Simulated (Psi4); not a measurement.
**C3H5NO (SMILES COCC#N): M06-2X/cc-pVDZ**

What is the vertical singlet–triplet gap of C3H5NO at M06-2X/cc-pVDZ? 

The results are computed with Psi4 1.11.

6 further runs of the same task are left out: 4 that didn't finish, 2 set aside as unsound or not needed.

**1. The system as given**

C3H5NO has 10 atoms, charge 0, and is taken as a singlet. SMILES: `COCC#N`. Geometry: relaxed at PBE0-D4/def2-TZVP. This is one conformer, not always the lowest.

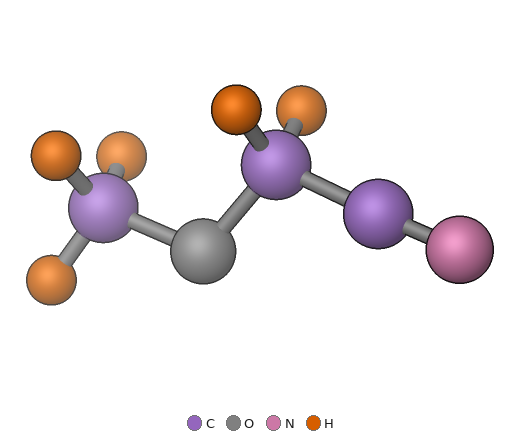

The structure, seen from a chosen angle (carbon purple, oxygen grey, nitrogen pink, hydrogen orange).

**2. Energy and forces at M06-2X/cc-pVDZ**

Input file c3h5no.xyz:

```xyz
10
C3H5NO
C      0.002500    -0.162100    -1.509400
O      0.669600    -0.111300    -0.272700
C     -0.217300     0.116000     0.780100
C      0.518300     0.160200     2.039200
N      1.066300     0.200800     3.047400
H     -0.510800     0.783800    -1.727000
H      0.758500    -0.341100    -2.272200
H     -0.733400    -0.976600    -1.534700
H     -0.975100    -0.679200     0.851800
H     -0.753400     1.070000     0.660800
```

Input file run.py:

```python
import psi4

psi4.set_memory(1600000000)
psi4.set_num_threads(1)
psi4.core.set_output_file('run.log', False)

with open('c3h5no.xyz') as f:
    atoms = ''.join(f.readlines()[2:])
mol = psi4.geometry('0 1\n' + atoms + 'symmetry c1')

psi4.set_options({
    'basis': 'cc-pVDZ',
    'puream': True,
    'e_convergence': 1e-09,
    'd_convergence': 1e-08,
    'scf_type': 'pk',
    'dft_radial_points': 99,
    'dft_spherical_points': 590,
})

energy_value, wavefunction = psi4.gradient("m06-2x", return_wfn=True)
psi4.oeprop(wavefunction, "QUADRUPOLE", "WIBERG_LOWDIN_INDICES", "DIPOLE", title="M06-2X")
print('gradient / Eh bohr^-1')
print(energy_value.np.round(6))
print(f'energy = {wavefunction.energy():.10f} Eh')
```

Command:

```bash
python run.py
```

run.log:

```text
[...]
  Running in c1 symmetry.
[...]
  Nuclear repulsion =  157.940046966713766
[...]
  Multiplicity = 1
[...]
  Nalpha       = 19
  Nbeta        = 19
[...]
    Number of basis functions: 95
[...]
   @RKS iter   1:  -247.02027158322505   -6.11275e-01   5.74641e-03 ADIIS/DIIS
[...]
   @RKS iter  12:  -247.17320243119710   -4.23483e-12   4.28182e-09 DIIS
[...]
    Orbital Energies [Eh]
    ---------------------
    Doubly Occupied:
       1A    -19.665757     2A    -14.767623     3A    -10.649812
       4A    -10.609952     5A    -10.589354     6A     -1.196258
       7A     -1.019017     8A     -0.872634     9A     -0.771669
      10A     -0.622481    11A     -0.592110    12A     -0.589029
      13A     -0.502804    14A     -0.500446    15A     -0.440549
      16A     -0.423679    17A     -0.406363    18A     -0.402180
      19A     -0.354717
[...]
  @RKS Final Energy:  -247.17320243119710
   => Energetics <=
    Nuclear Repulsion Energy =            157.9400469667137656
    One-Electron Energy =                -646.9369757437405042
    Two-Electron Energy =                 257.9830461217810011
    DFT Exchange-Correlation Energy =     -16.1593197759513671
    Empirical Dispersion Energy =           0.0000000000000000
    VV10 Nonlocal Energy =                  0.0000000000000000
    Total Energy =                       -247.1732024311970690
[...]
  -Total Gradient:
     Atom            X                  Y                   Z
    ------   -----------------  -----------------  -----------------
       1       -0.000984642558    -0.000168199155    -0.002777767225
       2       -0.003682351876     0.000431967337    -0.000416592644
       3        0.002608958050     0.000324853565     0.006053114870
       4        0.004169208584     0.000421362335     0.008742324530
       5       -0.008640631668    -0.000599224268    -0.015529625564
       6        0.002329411490    -0.004032884181     0.000790480041
       7       -0.003344060477     0.000771193534     0.003247956776
       8        0.003264807112     0.003397769010    -0.000034897876
       9        0.002536742608     0.002819188594    -0.000355415607
      10        0.001754970958    -0.003364323497     0.000310710049
[...]
 Multipole Moments:
 ------------------------------------------------------------------------------------
     Multipole            Electronic (a.u.)      Nuclear  (a.u.)        Total (a.u.)
 ------------------------------------------------------------------------------------
 L = 1.  Multiply by 2.5417464519 to convert [e a0] to [Debye]
 Dipole X            :          2.7193046           -3.8613703           -1.1420657
 Dipole Y            :          0.2790968           -0.2842285           -0.0051316
 Dipole Z            :          5.7074954           -7.0790636           -1.3715682
 Magnitude           :                                                    1.7848080
 L = 2.  Multiply by 1.3450342976 to convert [e a0^2] to [Debye ang]
 Quadrupole XX       :        -66.2722716           44.2064026          -22.0658690
 Quadrupole XY       :         -3.0318021            2.9386137           -0.0931884
[...]
```

On the terminal:

```text
gradient / Eh bohr^-1
[[-9.850e-04 -1.680e-04 -2.778e-03]
 [-3.682e-03  4.320e-04 -4.170e-04]
 [ 2.609e-03  3.250e-04  6.053e-03]
 [ 4.169e-03  4.210e-04  8.742e-03]
 [-8.641e-03 -5.990e-04 -1.553e-02]
 [ 2.329e-03 -4.033e-03  7.900e-04]
 [-3.344e-03  7.710e-04  3.248e-03]
 [ 3.265e-03  3.398e-03 -3.500e-05]
 [ 2.537e-03  2.819e-03 -3.550e-04]
 [ 1.755e-03 -3.364e-03  3.110e-04]]
energy = -247.1732024312 Eh
```

Wall time 45 s (1 thread of Intel Xeon 6975P-C (Granite Rapids), shared host); peak memory 0.89 GiB.

**3. The triplet**

Input file input.in:

```
memory 1.6 GB

molecule geom {
  0 3
  C
  O 1 r2
  C 2 r3 1 a3
  C 3 r4 2 a4 1 d4
  N 4 r5 2 a5 3 d5
  H 1 r6 2 a6 3 d6
  H 1 r7 6 a7 2 d7
  H 1 r8 7 a8 6 d8
  H 3 r9 2 a9 1 d9
  H 3 r10 9 a10 2 d10

  r2 = 1.406069
  r3 = 1.395222
  a3 = 111.59104
  r4 = 1.458902
  a4 = 109.61239
  d4 = 179.98427
  r5 = 1.148225
  a5 = 147.49903
  d5 = -179.99912
  r6 = 1.097977
  a6 = 111.40671
  d6 = 60.80372
  r7 = 1.08878
  a7 = 109.11072
  d7 = -117.94219
  r8 = 1.097998
  a8 = 109.10327
  d8 = 118.66681
  r9 = 1.100793
  a9 = 111.658
  d9 = 60.06611
  r10 = 1.100796
  a10 = 107.32846
  d10 = 122.66944
  symmetry c1
}

set globals {
  basis                cc-pVDZ
  reference            uks
  puream               true
  e_convergence        1e-09
  d_convergence        1e-08
  scf_type             pk
  dft_radial_points    99
  dft_spherical_points 590
  maxiter              100
}

e = gradient("m06-2x")
```

Command:

```bash
psi4 input.in input.out -n 1
```

input.out:

```text
[...]
  Running in c1 symmetry.
[...]
  Nuclear repulsion =  157.940023903018215
[...]
  Multiplicity = 3
[...]
  Nalpha       = 20
  Nbeta        = 18
[...]
    Number of basis functions: 95
[...]
   @UKS iter   1:  -246.63631980920204   -2.27325e-01   6.94056e-03 ADIIS/DIIS
[...]
   @UKS iter  21:  -246.90462477195939   -7.84439e-12   7.89343e-09 DIIS
[...]
   @S^2 Observed:                2.010326165E+00
[...]
    Orbital Energies [Eh]
    ---------------------
    Alpha Occupied:
       1A    -19.805105     2A    -14.709176     3A    -10.652609
       4A    -10.642978     5A    -10.539568     6A     -1.313106
       7A     -0.981585     8A     -0.904222     9A     -0.812415
      10A     -0.669793    11A     -0.663843    12A     -0.648444
      13A     -0.535042    14A     -0.532528    15A     -0.493040
      16A     -0.467809    17A     -0.400972    18A     -0.385873
      19A     -0.365189    20A     -0.082958
    Alpha Virtual:
      21A      0.074156    22A      0.098134    23A      0.116973
      24A      0.135109    25A      0.145912    26A      0.151860
[...]
  @UKS Final Energy:  -246.90462477195939
   => Energetics <=
    Nuclear Repulsion Energy =            157.9400239030182149
    One-Electron Energy =                -646.1019457985441932
    Two-Electron Energy =                 257.3872464024813667
    DFT Exchange-Correlation Energy =     -16.1299492789147152
    Empirical Dispersion Energy =           0.0000000000000000
    VV10 Nonlocal Energy =                  0.0000000000000000
    Total Energy =                       -246.9046247719593623
[...]
 Multipole Moments:
 ------------------------------------------------------------------------------------
     Multipole            Electronic (a.u.)      Nuclear  (a.u.)        Total (a.u.)
 ------------------------------------------------------------------------------------
 L = 1.  Multiply by 2.5417464519 to convert [e a0] to [Debye]
 Dipole X            :          0.0006202           -0.0011298           -0.0005097
 Dipole Y            :          0.1802395           -0.0383388            0.1419008
 Dipole Z            :          5.1831747           -8.0686220           -2.8854473
 Magnitude           :                                                    2.8889344
[...]
  -Total Gradient:
     Atom            X                  Y                   Z
    ------   -----------------  -----------------  -----------------
       1       -0.000009549585    -0.030897956720     0.043305203487
       2        0.000001503789    -0.033479769672     0.030145798805
       3       -0.000034935798     0.059886396406    -0.126434771869
       4        0.000038505445    -0.002027196442     0.131836798194
       5       -0.000025623054     0.005571952171    -0.101703050896
       6        0.003124995747     0.006200206376    -0.005040028536
       7        0.000006436493    -0.003426558512    -0.000058171814
       8       -0.003116163420     0.006199545220    -0.005052415537
       9       -0.010722908703    -0.004024705019     0.016510401510
      10        0.010737701762    -0.004026759403     0.016504116803
[...]
```

Wall time 93 s (1 thread of Intel Xeon 6975P-C (Granite Rapids), shared host); peak memory 0.9 GiB.

**4. Results**

Level: M06-2X/cc-pVDZ.

| quantity | value |
| --- | --- |
| singlet: total energy | -247.17320 Eh |
| singlet: dipole moment | 4.54 D |
| singlet: HOMO energy | -9.65 eV |
| singlet: LUMO energy | 1.48 eV |
| singlet: HOMO–LUMO gap | 11.14 eV |
| singlet: largest force on an atom | 0.914 eV/Å |
| triplet: total energy | -246.90462 Eh |
| triplet: dipole moment | 7.34 D |
| triplet: HOMO energy (highest over α and β) | -2.26 eV |
| triplet: ⟨S²⟩ | 2.010 |
| triplet: largest force on an atom | 7.194 eV/Å |
| vertical energy of the triplet above the singlet | 7.308 eV |

What this shows: At this shape the triplet lies 7.31 eV (169 kcal/mol) above the singlet. The largest force (singlet) is 0.91 eV/Å: the shape isn't a stationary point for this species at this level.
